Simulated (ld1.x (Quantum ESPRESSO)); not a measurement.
# Hf: a PAW potential and its near relatives

Aim: generate and test one potential in full, then change a few of its settings and see what happens to hardness, ghosts and transferability.

The numbers are computed with ld1.x (Quantum ESPRESSO) 7.5 (PBE, fully relativistic, spin-unpolarised reference atom).

1 further run of the same task is left out (set aside as unsound or not needed).

### 1 Starting point

Typed settings, in words:

```
element                 : hafnium (Hf, Z = 72)
type                    : PAW
frozen core             : [Xe]
valence charge          : 18
reference configuration : 4f14 5d1 6s0 6p0 (charge +3)
partial waves           : 6s (bound, empty): rcut 1.80, rcutus 2.50 bohr; 6s channel at -1.6 Ry: rcut 1.80, rcutus 2.50 bohr; 6p (bound, empty): rcut 3.00, rcutus 3.30 bohr; 6p channel at -0.9 Ry: rcut 3.00, rcutus 3.30 bohr; 5d (bound): rcut 1.60, rcutus 2.20 bohr; 5d channel at 3.3 Ry: rcut 1.60, rcutus 2.20 bohr; 4f (bound): rcut 0.85, rcutus 1.10 bohr; 4f channel at -2.8 Ry: rcut 0.85, rcutus 1.10 bohr
local potential         : all-electron potential smoothed inside 3.70 bohr (lloc = -2)
core correction         : Bessel-smoothed model core inside 1.10 bohr
augmentation charge     : BESSEL, radius 0.85 bohr
```

The nodes and maxima of the atom's own shells, from an earlier all-electron run, set the scale for the radii.

All-electron outer shells of the reference configuration (PBE, scalar-relativistic, ld1.x):

```json
{"shell": "5s", "level (eV)": "-94.27", "outermost node (bohr)": "0.55", "outermost maximum (bohr)": "1.01"}
{"shell": "5p", "level (eV)": "-62.51", "outermost node (bohr)": "0.60", "outermost maximum (bohr)": "1.16"}
{"shell": "4f", "level (eV)": "-44.15", "outermost node (bohr)": "–", "outermost maximum (bohr)": "0.45"}
{"shell": "5d", "level (eV)": "-27.13", "outermost node (bohr)": "0.66", "outermost maximum (bohr)": "1.57"}
{"shell": "6s", "level (eV)": "-25.96", "outermost node (bohr)": "1.34", "outermost maximum (bohr)": "2.55"}
{"shell": "6p", "level (eV)": "-19.30", "outermost node (bohr)": "1.58", "outermost maximum (bohr)": "3.08"}
```

### 2 Generation of the first potential

File Hf.in:

```
 &input
   title='Hf', zed=72., rel=2, dft='PBE', iswitch=3,
   config='[Xe] 4f14 5d1 6s0 6p0', rel_dist='average',
   nld=7, rlderiv=4.00, eminld=-5.0, emaxld=5.0, deld=0.02
 /
 &inputp
   pseudotype=3, lpaw=.true., tm=.true., lloc=-2, rcloc=3.70,
   nlcc=.true., new_core_ps=.true., rcore=1.10,
   which_augfun='BESSEL', rmatch_augfun=0.85,
   file_pseudopw='Hf.UPF', file_wfcaegen='ae.wfc', file_wfcncgen='nc.wfc', file_beta='beta', file_chi='chi', file_wfcusgen='us.wfc'
 /
8
6S  1  0   0.00   0.00  1.80  2.50  0.0
6S  1  0   0.00  -1.60  1.80  2.50  0.0
6P  2  1   0.00   0.00  3.00  3.30  0.0
6P  2  1   0.00  -0.90  3.00  3.30  0.0
5D  3  2   1.00   0.00  1.60  2.20  0.0
5D  3  2   0.00   3.30  1.60  2.20  0.0
4F  4  3  14.00   0.00  0.85  1.10  0.0
4F  4  3   0.00  -2.80  0.85  1.10  0.0
 &test
   configts(1)='4f14 5d1 6s0 6p0'
 /
```

Command:

```bash
$ ld1.x < Hf.in > Hf.out
```

Output in Hf.out (without the banner and most projector matrices):

```text
     Program LD1 v.7.5
     --------------------------- All-electron run ----------------------------

     Hf
     dirac relativistic calculation

     atomic number is 72.00
     dft =PBE   lsd =0 sic =0 latt =0  beta=0.20 tr2=1.0E-14
     Exchange-correlation= PBE
                           (   1   4   3   4   0   0   0)
     mesh =1271 r(mesh) =  99.31870 a.u. xmin = -7.00 dx = 0.01250
     1 Ry =  13.60569312 eV, c = 137.03599908

     n l j   nl                  e(Ry)          e(Ha)          e(eV)
     Spin orbit split results
     1 0 0.5 1S 1( 2.00)     -4794.2228     -2397.1114    -65228.7242
     2 0 0.5 2S 1( 2.00)      -821.0287      -410.5143    -11170.6640
     2 1 0.5 2P 1( 2.00)      -784.1572      -392.0786    -10669.0026
     2 1 1.5 2P 1( 4.00)      -696.5494      -348.2747     -9477.0373
     3 0 0.5 3S 1( 2.00)      -188.6092       -94.3046     -2566.1583
     3 1 0.5 3P 1( 2.00)      -172.2804       -86.1402     -2343.9938
     3 1 1.5 3P 1( 4.00)      -153.5050       -76.7525     -2088.5422
     4 0 0.5 4S 1( 2.00)       -39.5994       -19.7997      -538.7777
     4 1 0.5 4P 1( 2.00)       -32.9121       -16.4560      -447.7914
     4 1 1.5 4P 1( 4.00)       -28.6169       -14.3085      -389.3528
     3 2 1.5 3D 1( 4.00)      -125.9025       -62.9512     -1712.9901
     3 2 2.5 3D 1( 6.00)      -121.8081       -60.9040     -1657.2831
     5 0 0.5 5S 1( 2.00)        -6.9150        -3.4575       -94.0830
     5 1 0.5 5P 1( 2.00)        -5.0110        -2.5055       -68.1776
     5 1 1.5 5P 1( 4.00)        -4.4263        -2.2131       -60.2226
     4 2 1.5 4D 1( 4.00)       -17.6361        -8.8180      -239.9512
     4 2 2.5 4D 1( 6.00)       -16.8497        -8.4249      -229.2519
     4 3 2.5 4F 1( 6.00)        -3.3106        -1.6553       -45.0426
     4 3 3.5 4F 1( 8.00)        -3.1821        -1.5910       -43.2941
     5 2 1.5 5D 1( 0.40)        -2.0227        -1.0114       -27.5206
     5 2 2.5 5D 1( 0.60)        -1.9716        -0.9858       -26.8252
     6 0 0.5 6S 1( 0.00)        -1.9066        -0.9533       -25.9412
     6 1 0.5 6P 1( 0.00)        -1.4820        -0.7410       -20.1639
     6 1 1.5 6P 1( 0.00)        -1.3928        -0.6964       -18.9504
     Averaged results
     1 0     1S 1( 2.00)     -4794.2228     -2397.1114    -65228.7242
     2 0     2S 1( 2.00)      -821.0287      -410.5143    -11170.6640
     2 1     2P 1( 6.00)      -725.7520      -362.8760     -9874.3591
     3 0     3S 1( 2.00)      -188.6092       -94.3046     -2566.1583
     3 1     3P 1( 6.00)      -159.7635       -79.8817     -2173.6928
     4 0     4S 1( 2.00)       -39.5994       -19.7997      -538.7777
     4 1     4P 1( 6.00)       -30.0486       -15.0243      -408.8323
     3 2     3D 1(10.00)      -123.4458       -61.7229     -1679.5659
     5 0     5S 1( 2.00)        -6.9150        -3.4575       -94.0830
     5 1     5P 1( 6.00)        -4.6212        -2.3106       -62.8742
     4 2     4D 1(10.00)       -17.1643        -8.5821      -233.5316
     4 3     4F 1(14.00)        -3.2371        -1.6186       -44.0434
     5 2     5D 1( 1.00)        -1.9921        -0.9960       -27.1034
     6 0     6S 1( 0.00)        -1.9066        -0.9533       -25.9412
     6 1     6P 1( 0.00)        -1.4226        -0.7113       -19.3549

     final scf error:  9.7E-15 reached in  35 iterations

     Etot =  -30192.151134 Ry,  -15096.075567 Ha, -410785.143055 eV

     Ekin =   33780.723309 Ry,   16890.361655 Ha,  459610.154815 eV
     Encl =  -75062.141671 Ry,  -37531.070836 Ha,-1021272.464732 eV
     Eh   =   11707.266558 Ry,    5853.633279 Ha,  159285.476097 eV
     Exc  =    -617.999330 Ry,    -308.999665 Ha,   -8408.309235 eV

     normalization and overlap integrals

     s(1S/1S) =  1.000000  <r> =   0.0190  <r2> =    0.0005  r(max) =   0.0120
     s(2S/2S) =  1.000000  <r> =   0.0798  <r2> =    0.0076  r(max) =   0.0679
     s(2P/2P) =  1.000000  <r> =   0.0661  <r2> =    0.0054  r(max) =   0.0516
     s(2P/2P) =  1.000000  <r> =   0.0738  <r2> =    0.0066  r(max) =   0.0577
     s(3S/3S) =  1.000000  <r> =   0.2081  <r2> =    0.0497  r(max) =   0.1917
     s(3P/3P) =  1.000000  <r> =   0.1981  <r2> =    0.0457  r(max) =   0.1801
     s(3P/3P) =  1.000000  <r> =   0.2124  <r2> =    0.0524  r(max) =   0.1941
     s(4S/4S) =  1.000000  <r> =   0.4681  <r2> =    0.2477  r(max) =   0.4375
     s(4P/4P) =  1.000000  <r> =   0.4746  <r2> =    0.2567  r(max) =   0.4375
     s(4P/4P) =  1.000000  <r> =   0.5075  <r2> =    0.2932  r(max) =   0.4657
     s(3D/3D) =  1.000000  <r> =   0.1863  <r2> =    0.0408  r(max) =   0.1531
     s(3D/3D) =  1.000000  <r> =   0.1908  <r2> =    0.0426  r(max) =   0.1570
     s(5S/5S) =  1.000000  <r> =   1.1311  <r2> =    1.4382  r(max) =   1.0109
     s(5P/5P) =  1.000000  <r> =   1.2532  <r2> =    1.7785  r(max) =   1.1033
     s(5P/5P) =  1.000000  <r> =   1.3540  <r2> =    2.0759  r(max) =   1.1893
     s(4D/4D) =  1.000000  <r> =   0.5286  <r2> =    0.3245  r(max) =   0.4657
     s(4D/4D) =  1.000000  <r> =   0.5401  <r2> =    0.3386  r(max) =   0.4775
     s(4F/4F) =  1.000000  <r> =   0.6672  <r2> =    0.5722  r(max) =   0.4542
     s(4F/4F) =  1.000000  <r> =   0.6792  <r2> =    0.5947  r(max) =   0.4599
     s(5D/5D) =  1.000000  <r> =   1.9134  <r2> =    4.2438  r(max) =   1.5463
     s(5D/5D) =  1.000000  <r> =   1.9602  <r2> =    4.4504  r(max) =   1.5854
     s(6S/6S) =  1.000000  <r> =   2.7831  <r2> =    8.6298  r(max) =   2.5493
     s(6P/6P) =  1.000000  <r> =   3.2187  <r2> =   11.5557  r(max) =   2.9619
     s(6P/6P) =  1.000000  <r> =   3.4015  <r2> =   12.8964  r(max) =   3.1529

     ------------------------ End of All-electron run ------------------------

     --------------------- Generating PAW atomic setup --------------------

      Generating local potential from pseudized AE potential:
      Matching radius rcloc =   3.7000
      Enforcing V''(0)=0 (lloc=-2)

      Local pseudo, rcloc= 3.663 Estimated cut-off energy=     2.12 Ry

      Computing core charge for nlcc:

       r > 1.10 : true rho core
      Core charge pseudized with two Bessel functions
      Integrated core pseudo-charge :  13.06

     Fully relativistic calculation: |psi|^2

     Wfc 6S LC norm =  0.99992931 SC norm =  0.00006993 missing  0.00000076
     Speed at rcutus      0.706 a.u.,  v/c =  0.005152,  (v/c)^2 =  0.00002655

     Wfc 6P LC norm =  0.99994525 SC norm =  0.00005437 missing  0.00000038
     Speed at rcutus      0.491 a.u.,  v/c =  0.003585,  (v/c)^2 =  0.00001285

     Wfc 6P LC norm =  0.99994948 SC norm =  0.00004819 missing  0.00000234
     Speed at rcutus      0.531 a.u.,  v/c =  0.003874,  (v/c)^2 =  0.00001501

     Wfc 5D LC norm =  0.99987249 SC norm =  0.00012748 missing  0.00000003
     Speed at rcutus      0.748 a.u.,  v/c =  0.005458,  (v/c)^2 =  0.00002979

     Wfc 5D LC norm =  0.99987858 SC norm =  0.00012114 missing  0.00000028
     Speed at rcutus      0.774 a.u.,  v/c =  0.005650,  (v/c)^2 =  0.00003193

     Wfc 4F LC norm =  0.99915405 SC norm =  0.00084595 missing  0.00000000
     Speed at rcutus      1.601 a.u.,  v/c =  0.011680,  (v/c)^2 =  0.00013642

     Wfc 4F LC norm =  0.99917456 SC norm =  0.00082544 missing  0.00000000
     Speed at rcutus      1.645 a.u.,  v/c =  0.012008,  (v/c)^2 =  0.00014418
      Wfc-us  6S rcutus= 2.518  Estimated cut-off energy=     6.97 Ry
      Wfc-us  6S rcutus= 2.518  Estimated cut-off energy=     7.37 Ry
      Wfc-us  6P rcutus= 3.315  Estimated cut-off energy=     7.07 Ry
      Wfc-us  6P rcutus= 3.315  Estimated cut-off energy=     6.94 Ry
      Wfc-us  6P rcutus= 3.315  Estimated cut-off energy=     8.41 Ry
      Wfc-us  6P rcutus= 3.315  Estimated cut-off energy=     7.85 Ry
      Wfc-us  5D rcutus= 2.222  Estimated cut-off energy=    23.47 Ry
      Wfc-us  5D rcutus= 2.222  Estimated cut-off energy=    23.40 Ry
      Wfc-us  5D rcutus= 2.222  Estimated cut-off energy=    21.93 Ry
      Wfc-us  5D rcutus= 2.222  Estimated cut-off energy=    21.65 Ry
      Wfc-us  4F rcutus= 1.103  Estimated cut-off energy=   131.32 Ry
      Wfc-us  4F rcutus= 1.103  Estimated cut-off energy=   131.15 Ry
      Wfc-us  4F rcutus= 1.103  Estimated cut-off energy=   138.60 Ry
      Wfc-us  4F rcutus= 1.103  Estimated cut-off energy=   135.94 Ry

     Required augmentation: BESSEL   radius:    0.850000
     Suggested rho cutoff for augmentation: 209.38 Ry

     Estimated PAW energy = -884.179680 Ryd

     The PAW screened D coefficients
     0.19103     0.17433     0.00000     0.00000     0.00000     0.00000
     0.00000     0.00000     0.00000     0.00000     0.00000     0.00000
     0.00000     0.00000
     0.17433     0.15617     0.00000     0.00000     0.00000     0.00000
     0.00000     0.00000     0.00000     0.00000     0.00000     0.00000
     0.00000     0.00000
     0.00000     0.00000     0.41851     0.00000     0.32271     0.00000
     0.00000     0.00000     0.00000     0.00000     0.00000     0.00000
     0.00000     0.00000
     0.00000     0.00000     0.00000     0.36502     0.00000     0.29992
     0.00000     0.00000     0.00000     0.00000     0.00000     0.00000
     0.00000     0.00000
     0.00000     0.00000     0.32271     0.00000     0.25104     0.00000
     0.00000     0.00000     0.00000     0.00000     0.00000     0.00000
     0.00000     0.00000
     0.00000     0.00000     0.00000     0.29992     0.00000     0.24664
     0.00000     0.00000     0.00000     0.00000     0.00000     0.00000
     0.00000     0.00000
     0.00000     0.00000     0.00000     0.00000     0.00000     0.00000
    -2.26272     0.00000    -0.41934     0.00000     0.00000     0.00000
     0.00000     0.00000
     0.00000     0.00000     0.00000     0.00000     0.00000     0.00000
     0.00000    -2.13948     0.00000    -0.45828     0.00000     0.00000
     0.00000     0.00000
     0.00000     0.00000     0.00000     0.00000     0.00000     0.00000
    -0.41934     0.00000     0.14852     0.00000     0.00000     0.00000
     0.00000     0.00000
     0.00000     0.00000     0.00000     0.00000     0.00000     0.00000
     0.00000    -0.45828     0.00000     0.10308     0.00000     0.00000
     0.00000     0.00000
     0.00000     0.00000     0.00000     0.00000     0.00000     0.00000
     0.00000     0.00000     0.00000     0.00000   -11.23873     0.00000
    -5.53263     0.00000
     0.00000     0.00000     0.00000     0.00000     0.00000     0.00000
     0.00000     0.00000     0.00000     0.00000     0.00000   -11.23423
     0.00000    -5.65674
     0.00000     0.00000     0.00000     0.00000     0.00000     0.00000
     0.00000     0.00000     0.00000     0.00000    -5.53263     0.00000
    -3.28456     0.00000
     0.00000     0.00000     0.00000     0.00000     0.00000     0.00000
     0.00000     0.00000     0.00000     0.00000     0.00000    -5.65674
     0.00000    -3.15045

     The PAW descreened D coefficients (US)
    -1.48605    -1.26141     0.00000     0.00000     0.00000     0.00000
     0.00000     0.00000     0.00000     0.00000     0.00000     0.00000
     0.00000     0.00000
    -1.26141    -1.07004     0.00000     0.00000     0.00000     0.00000
     0.00000     0.00000     0.00000     0.00000     0.00000     0.00000
     0.00000     0.00000
     0.00000     0.00000    -4.80926     0.00000    -3.81905     0.00000
     0.00000     0.00000     0.00000     0.00000     0.00000     0.00000
     0.00000     0.00000
     0.00000     0.00000     0.00000    -3.23489     0.00000    -2.74174
     0.00000     0.00000     0.00000     0.00000     0.00000     0.00000
     0.00000     0.00000
     0.00000     0.00000    -3.81905     0.00000    -3.03928     0.00000
     0.00000     0.00000     0.00000     0.00000     0.00000     0.00000
     0.00000     0.00000
     0.00000     0.00000     0.00000    -2.74174     0.00000    -2.31690
     0.00000     0.00000     0.00000     0.00000     0.00000     0.00000
     0.00000     0.00000
     0.00000     0.00000     0.00000     0.00000     0.00000     0.00000
    -1.22473     0.00000     2.60428     0.00000     0.00000     0.00000
     0.00000     0.00000
     0.00000     0.00000     0.00000     0.00000     0.00000     0.00000
     0.00000    -1.45787     0.00000     2.29554     0.00000     0.00000
     0.00000     0.00000
     0.00000     0.00000     0.00000     0.00000     0.00000     0.00000
     2.60428     0.00000     2.30963     0.00000     0.00000     0.00000
     0.00000     0.00000
     0.00000     0.00000     0.00000     0.00000     0.00000     0.00000
     0.00000     2.29554     0.00000     2.29152     0.00000     0.00000
     0.00000     0.00000
     0.00000     0.00000     0.00000     0.00000     0.00000     0.00000
     0.00000     0.00000     0.00000     0.00000    -7.58483     0.00000
    -3.54617     0.00000
     0.00000     0.00000     0.00000     0.00000     0.00000     0.00000
     0.00000     0.00000     0.00000     0.00000     0.00000    -7.63300
     0.00000    -3.70102
     0.00000     0.00000     0.00000     0.00000     0.00000     0.00000
     0.00000     0.00000     0.00000     0.00000    -3.54617     0.00000
    -2.07729     0.00000
     0.00000     0.00000     0.00000     0.00000     0.00000     0.00000
     0.00000     0.00000     0.00000     0.00000     0.00000    -3.70102
     0.00000    -2.08438

     ------------------- End of pseudopotential generation -------------------

     [... the all-electron block is printed once more ...]


     Computing logarithmic derivative in   4.02330
     Computing logarithmic derivative in   4.02330
     Computing the partial wave expansion
     R is outside the sphere for l=    0 j= 0.50
     R is outside the sphere for l=    0 j= 0.50
     R is outside the sphere for l=    1 j= 0.50
     R is outside the sphere for l=    1 j= 0.50
     R is outside the sphere for l=    1 j= 1.50
     R is outside the sphere for l=    1 j= 1.50
     R is outside the sphere for l=    2 j= 1.50
     R is outside the sphere for l=    2 j= 1.50
     R is outside the sphere for l=    2 j= 2.50
     R is outside the sphere for l=    2 j= 2.50
     R is outside the sphere for l=    3 j= 2.50
     R is outside the sphere for l=    3 j= 2.50
     R is outside the sphere for l=    3 j= 3.50
     R is outside the sphere for l=    3 j= 3.50

     ---------------------- Testing the pseudopotential ----------------------

     Hf
     dirac relativistic calculation

     atomic number is 72.00   valence charge is 18.00
     dft = SLA  PW   PBX  PBC   lsd =0 sic =0 latt =0  beta=0.20 tr2=1.0E-14
     mesh =1271 r(mesh) =  99.31870 xmin = -7.00 dx = 0.01250

     n l  j  nl             e AE (Ry)       e PS (Ry)    De AE-PS (Ry)
     4 3 2.5 4F   1( 6.00)       -3.31057       -3.31057       -0.00000
     4 3 3.5 4F   1( 8.00)       -3.18206       -3.18206       -0.00000
     3 2 1.5 5D   1( 0.40)       -2.02273       -2.02273       -0.00000
     3 2 2.5 5D   1( 0.60)       -1.97161       -1.97161        0.00000
     1 0 0.5 6S   1( 0.00)       -1.90664       -1.90664        0.00000
     2 1 0.5 6P   1( 0.00)       -1.48202       -1.48202        0.00000
     2 1 1.5 6P   1( 0.00)       -1.39283       -1.39283        0.00000

     eps = 1.0E-16  iter =  3

     Etot =  -30192.151134 Ry,  -15096.075567 Ha, -410785.143055 eV
     Etotps =  -884.179680 Ry,    -442.089840 Ha,  -12029.877389 eV

     Ekin =     890.571093 Ry,     445.285547 Ha,   12116.836999 eV
     Encl =   -1444.538558 Ry,    -722.269279 Ha,  -19653.948325 eV
     Ehrt =     287.787116 Ry,     143.893558 Ha,    3915.543188 eV
     Ecxc =    -617.999331 Ry,    -308.999666 Ha,   -8408.309252 eV
     (Ecc =     -20.460045 Ry,     -10.230022 Ha,    -278.373089 eV)

     ---------------------- End of pseudopotential test ----------------------
```

Wall time 2 s (1 thread, shared host). This counts the later configuration tests of the new file too.

### 3 Transferability test

File Hf.test.in:

```
 &input
   title='Hf', zed=72., rel=2, dft='PBE', iswitch=2,
   config='[Xe] 4f14 5d1 6s0 6p0', rel_dist='average'
 /
 &test
   file_pseudo='Hf.UPF', nconf=8,
   configts(1)='4f14 5d1 6s0 6p0',
   configts(2)='4f14 5d2 6s2 6p0',
   configts(3)='4f14 5d2 6s1 6p0',
   configts(4)='4f14 5d2 6s0 6p0',
   configts(5)='4f14 5d2 6s1 6p1',
   configts(6)='4f14 5d2 6s0 6p2',
   configts(7)='4f13 5d2 6s2 6p0',
   configts(8)='4f14 5d1 6s2 6p1'
 /
```

Command:

```bash
$ ld1.x < Hf.test.in > Hf.test.out
```

Hf.test.out, the pseudopotential blocks:

```text
     ---------------------- Testing the pseudopotential ----------------------

     Hf
     dirac relativistic calculation

     atomic number is 72.00   valence charge is 18.00
     dft =SLA  PW   PBX  PBC   lsd =0 sic =0 latt =0  beta=0.20 tr2=1.0E-14
     mesh =1271 r(mesh) =  99.31870 xmin = -7.00 dx = 0.01250

     n l  j  nl             e AE (Ry)       e PS (Ry)    De AE-PS (Ry)
     4 3 2.5 4F   1( 6.00)       -3.31057       -3.31057       -0.00000
     4 3 3.5 4F   1( 8.00)       -3.18206       -3.18206       -0.00000
     3 2 1.5 5D   1( 0.40)       -2.02273       -2.02273       -0.00000
     3 2 2.5 5D   1( 0.60)       -1.97161       -1.97161        0.00000
     1 0 0.5 6S   1( 0.00)       -1.90664       -1.90664        0.00000
     2 1 0.5 6P   1( 0.00)       -1.48202       -1.48202        0.00000
     2 1 1.5 6P   1( 0.00)       -1.39283       -1.39283        0.00000

     eps = 7.3E-17  iter =  3

     Etot =  -30192.151134 Ry,  -15096.075567 Ha, -410785.143055 eV
     Etotps =  -884.179680 Ry,    -442.089840 Ha,  -12029.877390 eV

     Ekin =     890.571093 Ry,     445.285547 Ha,   12116.837000 eV
     Encl =   -1444.538558 Ry,    -722.269279 Ha,  -19653.948326 eV
     Ehrt =     287.787116 Ry,     143.893558 Ha,    3915.543188 eV
     Ecxc =    -617.999331 Ry,    -308.999666 Ha,   -8408.309252 eV
     (Ecc =     -20.460045 Ry,     -10.230022 Ha,    -278.373089 eV)

     ---------------------- End of pseudopotential test ----------------------
```

7 tests gave no usable energy difference (4f14 5d2 6s2 6p0; 4f14 5d2 6s1 6p0; 4f14 5d2 6s0 6p0; 4f14 5d2 6s1 6p1; others); the test run stopped with "negative rho".

### 4 Logarithmic derivatives

Taken from the files of the generation run. The phase is arctan(r·u′/u) with u = r·R, unwrapped, with energies in Ry. A pole is an energy at which the radial function vanishes at the test radius. The pseudo phase is shifted by a multiple of π to meet the all-electron one at the reference energy. Levels narrower than the energy grid can be missing from the poles. The last column is the largest difference on the grid between −1 and +1 Ry.

| channel | radius (bohr) | reference (Ry) | poles AE | poles PS | window around the reference with phases within 0.05 rad (Ry) | largest difference near zero (rad) |
| --- | --- | --- | --- | --- | --- | --- |
| s | 4.02 | -1.91 | -1.62, 1.82 | -1.62, 1.85 | below 3.6 | 0.006 |
| p1/2 | 4.02 | -1.48 | -0.98, 2.59 | -0.98, 2.14, 4.85 | below 0.4 | 0.131 |
| d3/2 | 4.02 | -2.02 | -1.97, 0.56, 4.54 | -1.97, 0.69, 4.61 | below -1.1 | 0.340 |
| d5/2 | 4.02 | -1.97 | -1.91, 0.62, 4.63 | -1.91, 0.74, 4.71 | below -1.0 | 0.330 |
| f5/2 | 4.02 | -3.31 | 0.07, 2.88 | 0.23, 4.09 | below -0.9 | 0.248 |

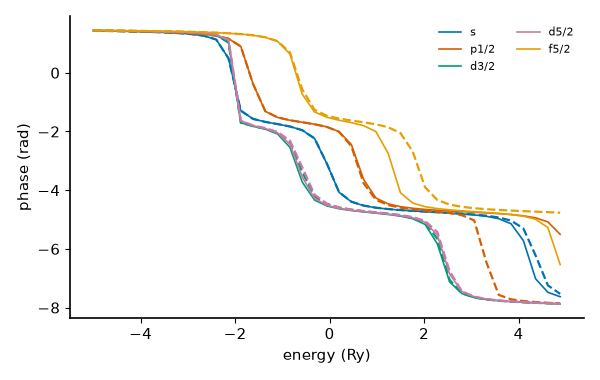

Phases by channel: all-electron solid, pseudo dashed.

(Continued in part 2 of 3.)
